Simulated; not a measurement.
```cif
data_structure
_symmetry_space_group_name_H-M 'P 1'
_symmetry_Int_Tables_number 1
_cell_length_a 4.6023
_cell_length_b 4.6023
_cell_length_c 3.2598
_cell_angle_alpha 90.000
_cell_angle_beta 90.000
_cell_angle_gamma 120.000
_cell_volume 59.80
loop_
_atom_site_label
_atom_site_type_symbol
_atom_site_fract_x
_atom_site_fract_y
_atom_site_fract_z
_atom_site_occupancy
Hf1 Hf 0.66667 0.33333 0.00000 1
Ti1 Ti 0.00000 0.00000 0.50000 1
Se1 Se 0.33333 0.66667 0.00000 1
```

Space group P-6m2; a structure generated by program, which may or may not match a known phase; spin-polarised.

Level of theory: DFT PBE, scalar-relativistic, plane waves, PAW.

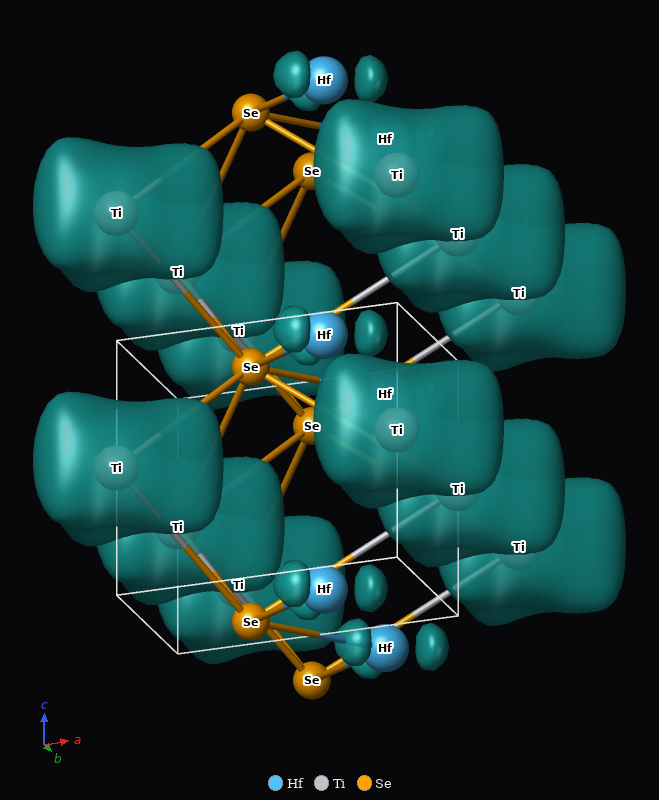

HfTiSe. Isosurface of the magnetisation density (up minus down) at +0.04 e/Å³ (teal), seen at an oblique angle. Sticks mark near contacts.

> Describe the spin distribution.

The largest spin moments sit on Ti: +0.8 μB in one cell of 3 atoms, with smaller moments on other sites: Hf (up to +0.12 μB): parallel main moments (a ferromagnetic arrangement) in this solution. The cell of the calculation (3 atoms) carries 1.2 μB of net spin moment.

Cost: the PBE cell relaxation behind this (3 atoms in its input) took 15 min of wall time on one thread of Intel Xeon at 2.5 GHz (Skylake/Cascade Lake), with a peak memory of 0.86 GiB. The host was shared with other jobs. The program was a development build.
